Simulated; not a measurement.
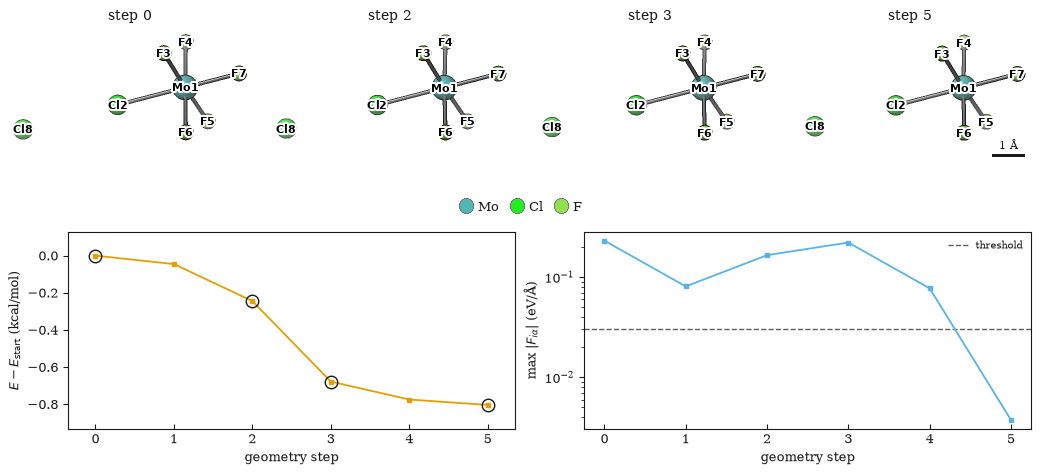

Frames of a relaxation of MoCl₂F₅ (multiplicity 2), marked on the history of the run. The picture is a ball-and-stick view, seen from a free direction.

The run was meant to prepare an end point of a later path (reaction) calculation, from a guessed geometry; whether the relaxed structure still is that end point isn't judged here.

Method: UKS PBE/def2-SVP. Set-up: collinear spin; force threshold 0.03 eV/Å; at most 50 steps.

What happens along the run?

Answer. Over 5 geometry steps the energy falls by 0.80 kcal/mol. The largest force component goes from 0.23 to 0.0038 eV/Å. The largest move after the best rigid fit is that of Cl8, 0.40 Å. Largest moves by element: Cl 0.40 Å, Mo 0.06 Å, F 0.06 Å. Among the contacts that change: Cl2–Cl8 3.237 → 2.771 Å. From step 0 to 2: Cl8 moves most (0.11 Å), energy −0.24 kcal/mol. From step 2 to 3: Cl8 moves most (0.20 Å), energy −0.43 kcal/mol. From step 3 to 5: Cl8 moves most (0.10 Å), energy −0.13 kcal/mol.

```json
{"step": "0", "E − E(0), kcal/mol": "0.00", "largest force component, eV/Å": "0.2303"}
{"step": "1", "E − E(0), kcal/mol": "-0.05", "largest force component, eV/Å": "0.0807"}
{"step": "2", "E − E(0), kcal/mol": "-0.24", "largest force component, eV/Å": "0.1651"}
{"step": "3", "E − E(0), kcal/mol": "-0.68", "largest force component, eV/Å": "0.2209"}
{"step": "4", "E − E(0), kcal/mol": "-0.77", "largest force component, eV/Å": "0.0772"}
{"step": "5", "E − E(0), kcal/mol": "-0.80", "largest force component, eV/Å": "0.0038"}
```

Limits of the set-up: the start holds two separate molecules, 3.2 Å apart at their closest, whose relative position is a soft coordinate and is computed without a dispersion correction.

The PBE/def2-SVP relaxation behind this (8 atoms in its input) took 74 s (wall time) on 4 threads of Intel Xeon Platinum 8488C (Sapphire Rapids), with a peak memory of 0.44 GiB. Launch command: `dft run input.yaml --threads 4 --pin off --max-ram 5120MiB --backend cpu --events-out ev --progress --plain --runs-dir out`. The host was shared, and the program was a development build.
